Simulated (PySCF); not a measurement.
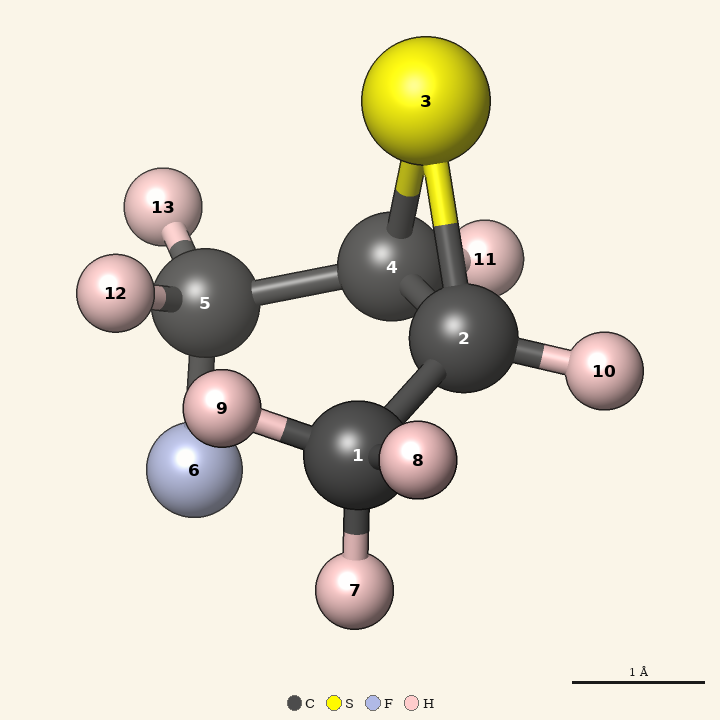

The computed structure is the end point of a PBE0-D3(BJ)/def2-SVP optimisation. No frequency run is at hand to confirm it as a minimum.

Give these bond angles: C1–C2–S3, C1–C2–H10, C2–S3–C4, C2–C4–C5, C2–C4–H11, S3–C2–C4, S3–C4–C5, S3–C4–H11, C4–C5–F6, C4–C5–H13, C5–C4–H11, F6–C5–H12.

| angle | degrees |
| --- | --- |
| C1–C2–S3 | 119.8 |
| C1–C2–H10 | 114.0 |
| C2–S3–C4 | 48.2 |
| C2–C4–C5 | 121.1 |
| C2–C4–H11 | 116.0 |
| S3–C2–C4 | 65.5 |
| S3–C4–C5 | 117.3 |
| S3–C4–H11 | 114.4 |
| C4–C5–F6 | 109.6 |
| C4–C5–H13 | 110.2 |
| C5–C4–H11 | 113.6 |
| F6–C5–H12 | 109.2 |

Cost: the PBE0-D3(BJ)/def2-SVP geometry optimisation behind this (13 atoms in its input) took 28 s (wall time) on one thread (processor not recorded).
